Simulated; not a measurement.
**Run report: CF2NSi (charge +1), geometry relaxation**

System: CF2NSi, charge +1.
Method: B3LYP/def2-SVP, RKS.

The geometry comes from this level: PBE0-D4/def2-TZVP. Figures and captions count atoms from 1; the log counts them from 0 in places.

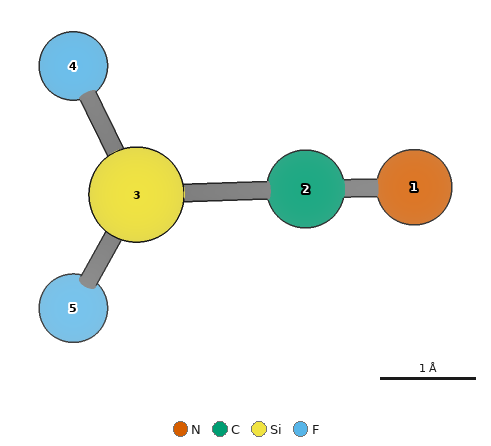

Figure 1. The input geometry (ball-and-stick view, seen on its broad side; atoms are numbered from 1 in the order of the input). Bond lengths as drawn: C–N 1.15 Å, C–Si 1.84 Å and F–Si 1.58 Å.

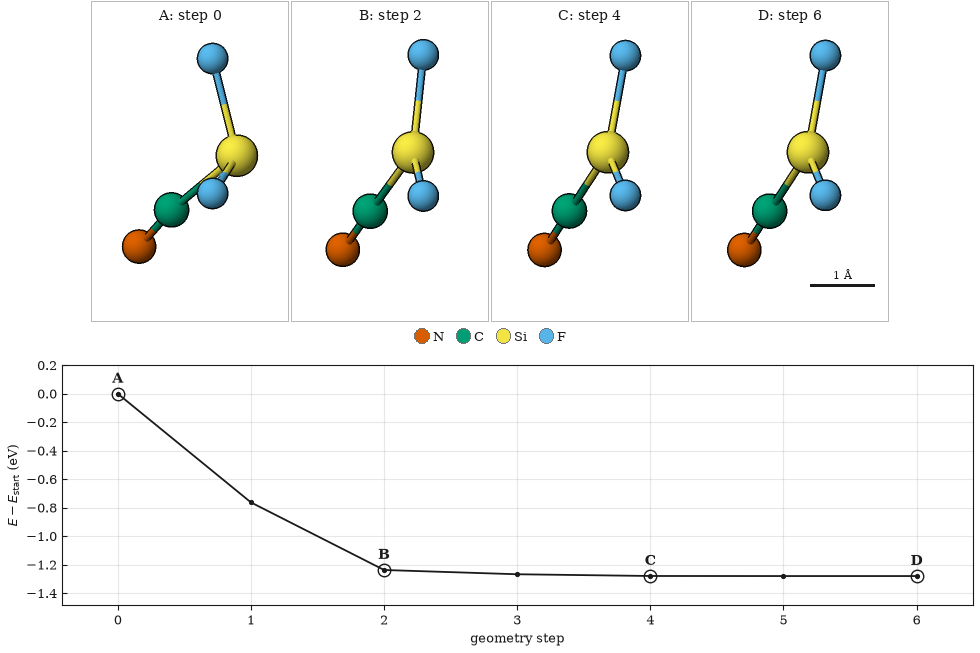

Figure 2. Frames of the relaxation (ball-and-stick view, seen at an oblique angle) above the curves, on which the letters mark them (the first geometry is step 0 here and step 1 in the log).

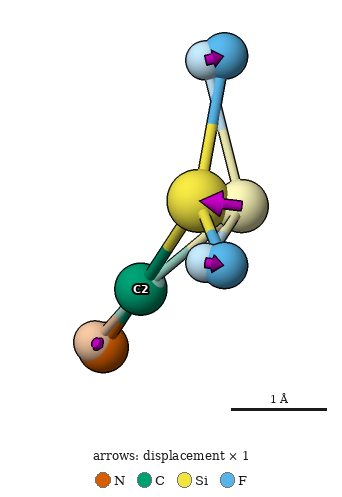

Figure 3. Start (faint) and end (solid) with the displacements as pink arrows, at true length (ball-and-stick view, seen at an oblique angle). The two geometries are laid on each other by the best rigid fit. The largest move after the best rigid fit is that of Si3, 0.47 Å. By element the largest moves are Si 0.47 Å, F 0.21 Å, N 0.13 Å, C 0.05 Å. Among the contacts that change: C2–Si3 1.842 → 1.766 Å, Si3–F4 1.580 → 1.555 Å, N1–C2 1.152 → 1.165 Å. Among the angles that change: C2–Si3–F4 107.6° → 121.1°, F4–Si3–F5 108.8° → 117.9°, N1–C2–Si3 172.4° → 180.0°. The energy falls by 1.279 eV in 6 geometry steps. The largest force component goes from 4.2 to 0.00076 eV/Å. (Atoms are counted from 1 in the order of the input.)

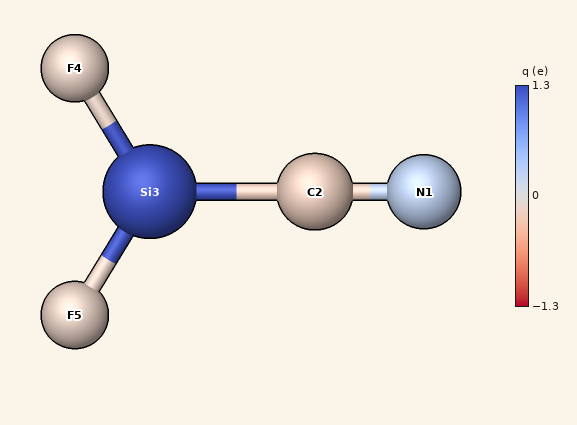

Figure 4. Mulliken charges, as the colour of each atom (ball-and-stick view, seen on its broad side; atoms are numbered from 1 in the order of the input). By element: N +0.24, C −0.20, Si +1.25 and F −0.15 e.

The input and output of the run follow.

### The input
```yaml
crystal:
  periodic: [false, false, false]
  atoms:
    - {symbol: "N", position_ang: [1.426100, -1.103800, 1.364300]}
    - {symbol: C, position_ang: [0.743000, -0.566400, 0.607500]}
    - {symbol: Si, position_ang: [-0.192800, 0.214100, -0.773500]}
    - {symbol: F, position_ang: [-1.655600, -0.382400, -0.757500]}
    - {symbol: F, position_ang: [-0.270900, 1.764900, -0.482300]}
basis:
  gaussian: {orbitals: def2-SVP}
relax: {}
total_charge: 1
hamiltonian: {xc: {name: B3LYP}}
```

Command:
```bash
dft run in.yaml --threads 1 --pin off --max-ram 3480MiB --events-out events.jsonl --progress --plain --runs-dir runs
```

### The program's output
```
The last accepted step is kept in runs//last_step.txt (removed where the run ends without a failure and the disk answers)
Functional definition: B3LYP
  name "B3LYP"
  parameter a0 = 0.2
  parameter ax = 0.72
  parameter ac = 0.81
  exchange = (1 - a0 - ax)*slater_x + ax*b88_x + a0*exact_x
  correlation = (1 - ac)*vwn_rpa_c + ac*lyp_c
768 factors; integrals over basis functions are off by at most 4.1e-4 eV
mean field evaluation 1: about -15805.8364 eV, gradient 8.7e1 eV
mean field evaluation 2: about -15705.8859 eV, gradient 2.0e2 eV
mean field evaluation 4: about -15819.9427 eV, gradient 1.1e1 eV
mean field evaluation 8: about -15820.5190 eV, gradient 8.5e-2 eV
mean field evaluation 16: about -15820.5501 eV, gradient 3.7e-5 eV
mean field -15820.55008046 eV, -581.3944919028 hartree, gradient 1.2e-5 eV, S^2 0.000000; 0 other end points of the search recorded, 0 dependent functions left out
the calculation of the forces begins
reference -15820.55025713 eV, -581.3944983954 hartree; 22, 22 occupied and 52, 52 virtual orbitals, 768 factors
relax step   1: F+E_penalty+E_count = -15820.55008046 eV  Δ(F+E_penalty+E_count) = +0.000e0 eV  max|allowed force component| = 4.231e0 eV/Å  Δτ_max = 0.0000 Å  (30 SCF iters, accepted)
these checks for a lower state are left out or cut short: starts, cluster_reference, orbital_swaps, neighbouring_geometries, increment
768 factors; integrals over basis functions are off by at most 4.6e-4 eV
mean field -15821.31259325 eV, -581.4225137311 hartree, gradient 2.0e-5 eV, S^2 0.000000; 0 other end points of the search recorded, 0 dependent functions left out
the calculation of the forces begins
reference -15821.31276513 eV, -581.4225200475 hartree; 22, 22 occupied and 52, 52 virtual orbitals, 768 factors
relax step   2: F+E_penalty+E_count = -15821.31259325 eV  Δ(F+E_penalty+E_count) = -7.625e-1 eV  max|allowed force component| = 2.276e0 eV/Å  Δτ_max = 0.1974 Å  (35 SCF iters, accepted)
these checks for a lower state are left out or cut short: starts, cluster_reference, orbital_swaps, neighbouring_geometries, increment
768 factors; integrals over basis functions are off by at most 3.9e-4 eV
mean field evaluation 32: about -15821.7869 eV, gradient 4.0e-4 eV
mean field -15821.78686269 eV, -581.4399428116 hartree, gradient 1.7e-5 eV, S^2 0.000000; 0 other end points of the search recorded, 0 dependent functions left out
the calculation of the forces begins
reference -15821.78703329 eV, -581.4399490811 hartree; 22, 22 occupied and 52, 52 virtual orbitals, 768 factors
relax step   3: F+E_penalty+E_count = -15821.78686269 eV  Δ(F+E_penalty+E_count) = -4.743e-1 eV  max|allowed force component| = 1.028e0 eV/Å  Δτ_max = 0.2000 Å  (36 SCF iters, accepted)
these checks for a lower state are left out or cut short: starts, cluster_reference, orbital_swaps, neighbouring_geometries, increment
768 factors; integrals over basis functions are off by at most 3.7e-4 eV
mean field -15821.81682399 eV, -581.4410438689 hartree, gradient 2.0e-5 eV, S^2 0.000000; 0 other end points of the search recorded, 0 dependent functions left out
the calculation of the forces begins
reference -15821.81699321 eV, -581.4410500877 hartree; 22, 22 occupied and 52, 52 virtual orbitals, 768 factors
relax step   4: F+E_penalty+E_count = -15821.81682399 eV  Δ(F+E_penalty+E_count) = -2.996e-2 eV  max|allowed force component| = 9.707e-1 eV/Å  Δτ_max = 0.0829 Å  (31 SCF iters, accepted)
these checks for a lower state are left out or cut short: starts, cluster_reference, orbital_swaps, neighbouring_geometries, increment
768 factors; integrals over basis functions are off by at most 3.7e-4 eV
mean field -15821.82892601 eV, -581.4414886100 hartree, gradient 1.7e-5 eV, S^2 0.000000; 0 other end points of the search recorded, 0 dependent functions left out
the calculation of the forces begins
reference -15821.82909549 eV, -581.4414948385 hartree; 22, 22 occupied and 52, 52 virtual orbitals, 768 factors
relax step   5: F+E_penalty+E_count = -15821.82892601 eV  Δ(F+E_penalty+E_count) = -1.210e-2 eV  max|allowed force component| = 2.312e-1 eV/Å  Δτ_max = 0.0159 Å  (32 SCF iters, accepted)
these checks for a lower state are left out or cut short: starts, cluster_reference, orbital_swaps, neighbouring_geometries, increment
768 factors; integrals over basis functions are off by at most 3.7e-4 eV
mean field -15821.82942905 eV, -581.4415070964 hartree, gradient 1.8e-5 eV, S^2 0.000000; 0 other end points of the search recorded, 0 dependent functions left out
the calculation of the forces begins
reference -15821.82959853 eV, -581.4415133246 hartree; 22, 22 occupied and 52, 52 virtual orbitals, 768 factors
relax step   6: F+E_penalty+E_count = -15821.82942905 eV  Δ(F+E_penalty+E_count) = -5.030e-4 eV  max|allowed force component| = 1.358e-2 eV/Å  Δτ_max = 0.0044 Å  (33 SCF iters, accepted)
these checks for a lower state are left out or cut short: starts, cluster_reference, orbital_swaps, neighbouring_geometries, increment
768 factors; integrals over basis functions are off by at most 3.7e-4 eV
mean field -15821.82943673 eV, -581.4415073787 hartree, gradient 2.2e-5 eV, S^2 0.000000; 0 other end points of the search recorded, 0 dependent functions left out
the calculation of the forces begins
reference -15821.82960620 eV, -581.4415136067 hartree; 22, 22 occupied and 52, 52 virtual orbitals, 768 factors
relax step   7: F+E_penalty+E_count = -15821.82943673 eV  Δ(F+E_penalty+E_count) = -7.684e-6 eV  max|allowed force component| = 7.640e-4 eV/Å  Δτ_max = 0.0015 Å  (24 SCF iters, accepted)
768 factors; integrals over basis functions are off by at most 3.7e-4 eV
mean field evaluation 64: about -15809.0623 eV, gradient 8.4e1 eV
mean field -15821.82943673 eV, -581.4415073787 hartree, gradient 2.2e-5 eV, S^2 0.000000; 1 other end points of the search recorded, 0 dependent functions left out
the calculation of the forces begins
reference -15821.82960620 eV, -581.4415136067 hartree; 22, 22 occupied and 52, 52 virtual orbitals, 768 factors
Total energy: -15821.82960620 eV, -581.4415136067 hartree
Atom 0 at     1.528316    -1.162100     1.304594 Å, force    -0.000537     0.000338     0.000045 eV/Å
Atom 1 at     0.763265    -0.584048     0.643651 Å, force     0.000764    -0.000525     0.000298 eV/Å
Atom 2 at    -0.396233     0.292207    -0.359355 Å, force     0.000644    -0.000328    -0.000659 eV/Å
Atom 3 at    -1.640309    -0.422538    -0.957803 Å, force    -0.000648    -0.000068     0.000114 eV/Å
Atom 4 at    -0.205239     1.802880    -0.672588 Å, force    -0.000222     0.000583     0.000201 eV/Å
Dipole moment:    -0.120398     0.090918    -0.103610 e Å
```

### Trajectory as extended XYZ (Å, eV, eV/Å), 7 frames, from step=1 to step=7
```
5
Properties=species:S:1:pos:R:3:forces:R:3 step=1 energy=-15820.55008
N     1.4261   -1.1038    1.3643    0.8862  -0.7441   1.3475
C     0.7430   -0.5664    0.6075   -0.4929   0.7007  -2.9861
Si   -0.1928    0.2141   -0.7735   -1.5059   0.4289   4.2314
F    -1.6556   -0.3824   -0.7575    0.5545  -0.1953  -1.2967
F    -0.2709    1.7649   -0.4823    0.5581  -0.1902  -1.2960
5
Properties=species:S:1:pos:R:3:forces:R:3 step=2 energy=-15821.31259
N     1.5109   -1.1593    1.3709   -0.2060   0.1359  -0.0249
C     0.7849   -0.5987    0.6489    0.0903   0.0959  -1.2011
Si   -0.2528    0.2288   -0.5861   -2.2759   1.2007   2.0815
F    -1.7084   -0.3760   -0.8791    1.8474   0.2942  -0.2983
F    -0.2847    1.8317   -0.5962    0.5442  -1.7268  -0.5573
5
Properties=species:S:1:pos:R:3:forces:R:3 step=3 energy=-15821.78686
N     1.5171   -1.1575    1.3255   -0.2781   0.2077  -0.2218
C     0.7685   -0.5863    0.6346    0.0422   0.0100  -0.2892
Si   -0.3704    0.2852   -0.4345    0.1982  -0.2595   1.0278
F    -1.6572   -0.4311   -0.9275    0.0158   0.0162  -0.2590
F    -0.2081    1.8161   -0.6395    0.0220   0.0257  -0.2578
5
Properties=species:S:1:pos:R:3:forces:R:3 step=4 energy=-15821.81682
N     1.5183   -1.1541    1.2927    0.9707  -0.7332   0.8369
C     0.7564   -0.5799    0.6456   -0.6514   0.4933  -0.5717
Si   -0.3888    0.2867   -0.3537   -0.3642   0.2724  -0.2934
F    -1.6345   -0.4242   -0.9554    0.0346   0.0026   0.0165
F    -0.2016    1.7979   -0.6706    0.0103  -0.0351   0.0117
5
Properties=species:S:1:pos:R:3:forces:R:3 step=5 energy=-15821.82893
N     1.5291   -1.1621    1.3012   -0.1634   0.1222  -0.1316
C     0.7590   -0.5814    0.6449    0.2312  -0.1729   0.1865
Si   -0.3968    0.2924   -0.3584   -0.0294   0.0221  -0.0244
F    -1.6385   -0.4242   -0.9573   -0.0346  -0.0095  -0.0183
F    -0.2030    1.8018   -0.6720   -0.0038   0.0382  -0.0122
5
Properties=species:S:1:pos:R:3:forces:R:3 step=6 energy=-15821.82943
N     1.5289   -1.1624    1.3038    0.0066  -0.0054   0.0089
C     0.7627   -0.5838    0.6450   -0.0101   0.0083  -0.0136
Si   -0.3964    0.2923   -0.3591    0.0073  -0.0056   0.0071
F    -1.6401   -0.4223   -0.9582   -0.0058  -0.0047  -0.0020
F    -0.2053    1.8026   -0.6730    0.0020   0.0074  -0.0004
5
Properties=species:S:1:pos:R:3:forces:R:3 step=7 energy=-15821.82944
N     1.5283   -1.1621    1.3046   -0.0005   0.0003   0.0000
C     0.7633   -0.5840    0.6437    0.0008  -0.0005   0.0003
Si   -0.3962    0.2922   -0.3594    0.0006  -0.0003  -0.0007
F    -1.6403   -0.4225   -0.9578   -0.0006  -0.0001   0.0001
F    -0.2052    1.8029   -0.6726   -0.0002   0.0006   0.0002
```

### Results in brief

| quantity | value |
| --- | --- |
| outcome | converged |
| total energy | −581.441514 hartree |
| basis functions | 74 |
| largest force | 0.001 eV/Å |
| SCF solution under orbital rotations | stable |
| hardware | 1 thread of Arm Neoverse V2, 24 GiB of memory available, shared host |
| wall time | 15 s |
| peak memory | 0.14 GiB |
